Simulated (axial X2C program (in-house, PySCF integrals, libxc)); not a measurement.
**Run report: AtS⁻, relativistic diatomic calculation**

- system: AtS⁻, single determinant with Ω = 0.
- method: PBE0, two-component X2C with atomic mean-field Coulomb and Gaunt terms, At dyall-acv3z, S dyall-av3z (cores contracted) (axial X2C program (in-house, PySCF integrals, libxc))

### The program's output
```
two-component X2C + atomic mean field  PBE0
basis functions 226  fitting functions 1224  grid points 5083
iter        total energy     max residual
   1     -23281.920539897     7.16e+01
   2     -23282.956344173     5.27e+01
   3     -23283.697134389     1.14e+00
   4     -23283.852892856     3.24e+00
   5     -23283.876486776     1.11e+00
   6     -23283.885974959     9.74e-01
   7     -23283.891884257     3.04e-01
   8     -23283.892542404     1.73e-01
   9     -23283.892808982     3.64e-02
  10     -23283.892815387     1.06e-02
  11     -23283.892817492     5.44e-03
  12     -23283.892817675     3.14e-03
  13     -23283.892817709     6.11e-04
  14     -23283.892817713     1.69e-04
  15     -23283.892817714     1.12e-04
  16     -23283.892817714     5.30e-05
  17     -23283.892817714     3.43e-05
  18     -23283.892817714     7.92e-06
converged
one-electron -32345.60127077  Coulomb 9247.60680931  exact exchange -110.01886028  xc functional -336.97036309  nuclear repulsion 284.12199244  atomic mean-field constant -23.03112532
```

### The points of the curve

```tsv
R (Å)	E (hartree)	dipole (D; origin at the first atom, positive when the second is positive)	highest filled (eV)	lowest empty (eV)
2.305	−23283.881288	−7.40	−0.09	2.92
2.381	−23283.888491	−7.78	−0.20	2.79
2.457	−23283.892005	−8.11	−0.32	2.63
2.533	−23283.892818	−8.40	−0.42	2.45
2.622	−23283.891313	−8.71	−0.54	2.22
2.710	−23283.888015	−8.97	−0.65	1.99
```

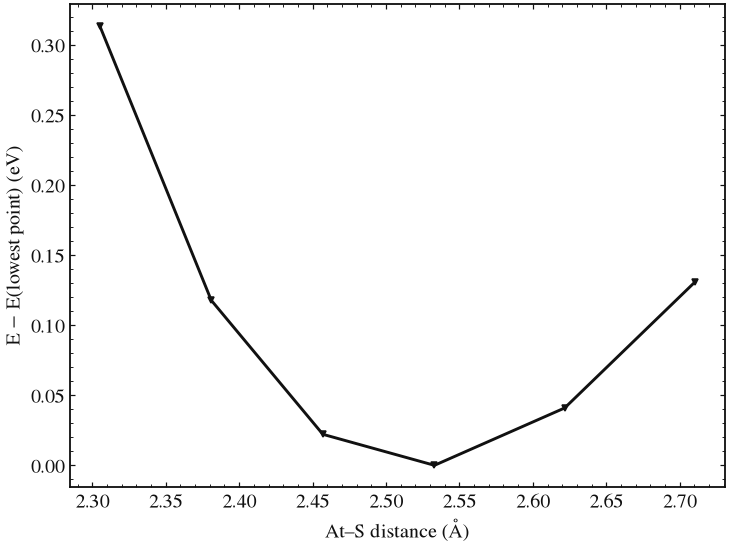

Energy at 6 bond lengths, for one set of occupations held fixed; the line joins the points. A polynomial of degree 4 through 6 points gives rₑ = 2.522 Å, ωₑ = 307.2 cm⁻¹, ωₑxₑ = 1.2 cm⁻¹ and Bₑ = 0.09550 cm⁻¹. The minimum lies 1.86 eV below At⁻ + S, each computed as one determinant at the same level.

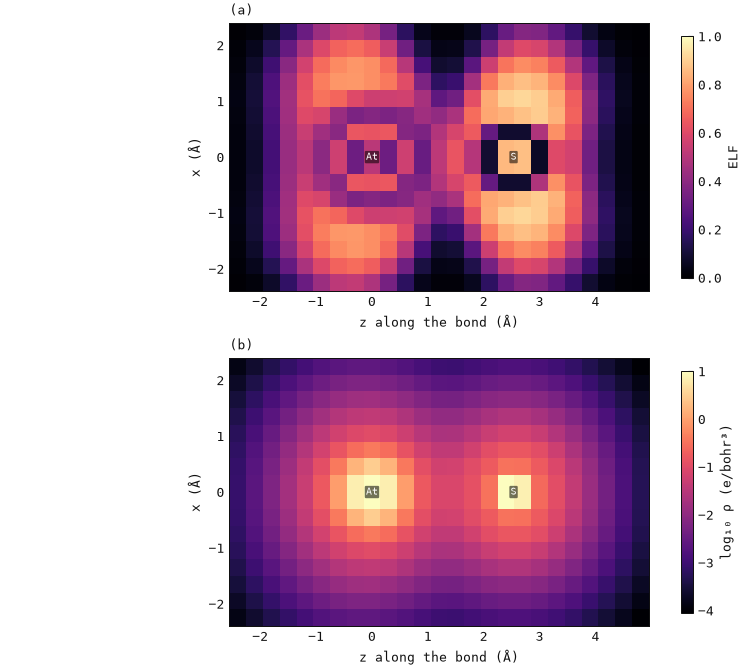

(a) electron localisation function; (b) electron density on a logarithmic scale, in a plane that holds the axis, at 2.53 Å, on points 0.3 Å apart (one half computed, the other mirrored); the structure near the nuclei is finer than these points.

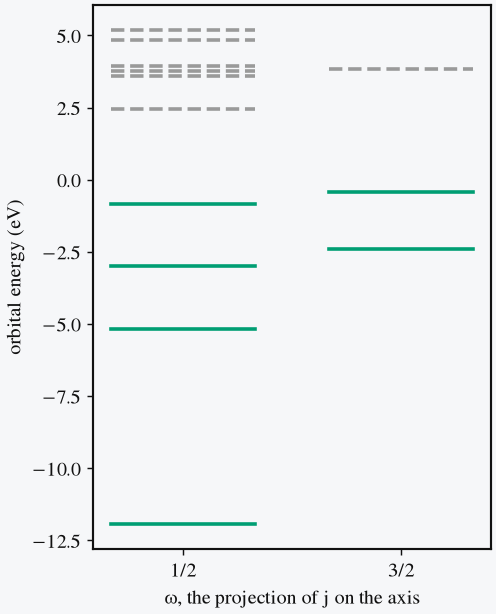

Orbital energies near the frontier at 2.53 Å, filled (solid) and empty (dashed); the Kramers partners at −ω are degenerate and not drawn. The highest filled spinor (3/2; 60 % S p, 27 % At p) lies at −0.42 eV, the lowest empty one (1/2; 45 % At p, 30 % S p) at 2.45 eV.

### The input
```
{"zs": [85, 16], "q": -1, "bas": ["dyall-acv3z", "dyall-av3z"], "levels": ["PBE0", "HF", "r2SCAN0"], "cc": true, "r0": 2.5, "thr": -1.0, "nmax": 90, "npts": 10, "nst": 2, "ntry": 6}
```

The line is the task of a batch: nuclear charges, charge, bases, the levels to run, a first guess of the distance and further settings. This report covers PBE0 with spin-orbit coupling. The log is that of the reference distance 2.533 Å.

Launched within a batch (the task file carries these settings):
```bash
python <driver script> task.json out
```

### Key numbers

```tsv
quantity	value
outcome	converged
bond length rₑ	2.522 Å
ωₑ	307.2 cm⁻¹
energy at the minimum	−23283.89284 hartree
depth below the fragments	1.86 eV
hardware	1 thread of AMD EPYC (Zen 3), 24 GiB of memory available, shared host
wall time	9.7 s
peak memory	0.96 GiB
```

### Remarks

To bear in mind: 6 of the 10 points asked for were kept.
